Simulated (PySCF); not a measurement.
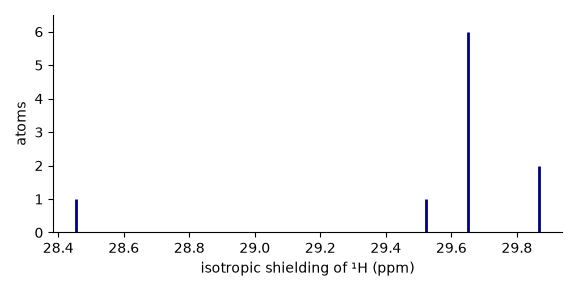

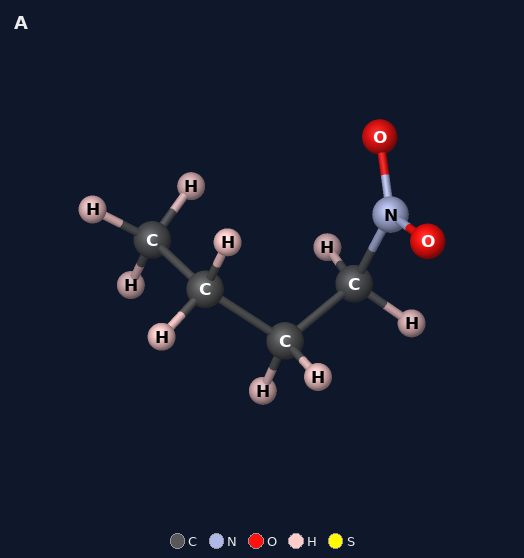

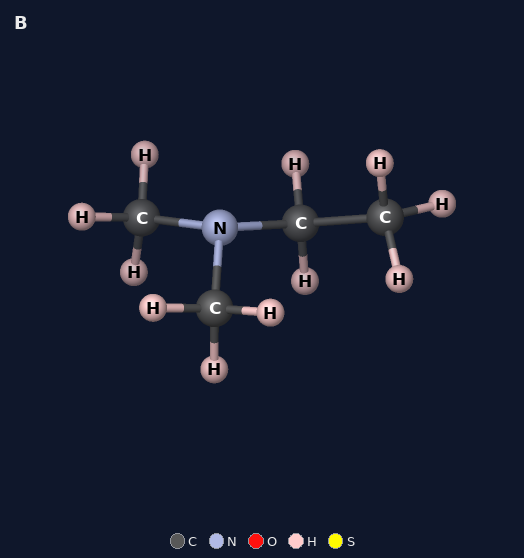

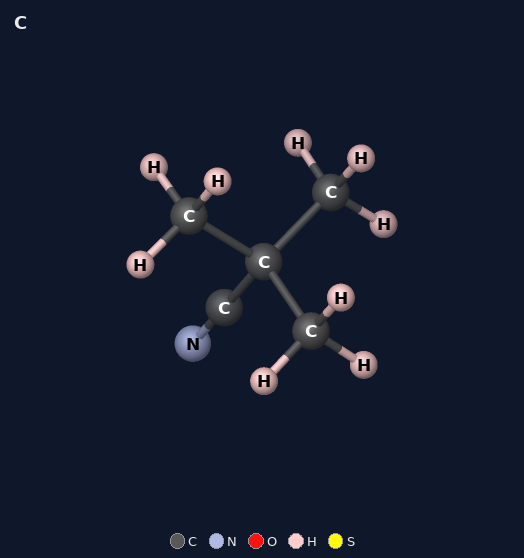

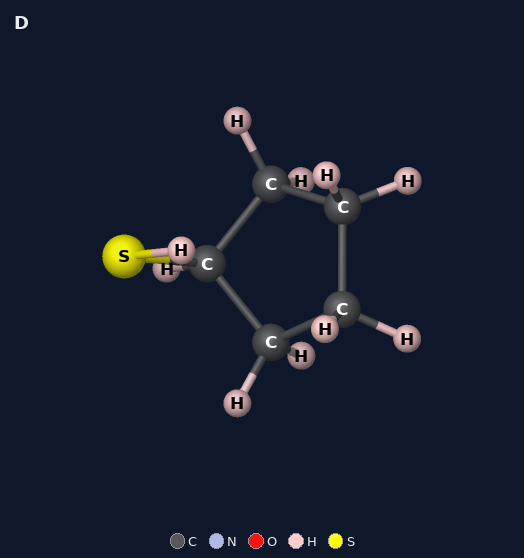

The sticks are computed shieldings of one of the molecules, for one fixed geometry (PBE0-D3(BJ)/def2-TZVP) without averaging over rotations. Low shielding means a high chemical shift. Method: GIAO KT3/pcSseg-2 NMR shielding, non-relativistic, gas phase (PySCF 2.14.0).

> Which molecule gives this pattern?

D, `SC1CCCC1`. Its 10 H atoms give lines at 28.46, 29.52, 29.65 (6 atoms), 29.87 (2 atoms) ppm.

Run times: 4 timed runs behind this (KT3/pcSseg-2 NMR shielding; inputs of 15 to 16 atoms) took 64 s to 1.7 min of wall time each, on one thread of Arm Neoverse V1. The hosts were shared with other jobs, which can slow a run.
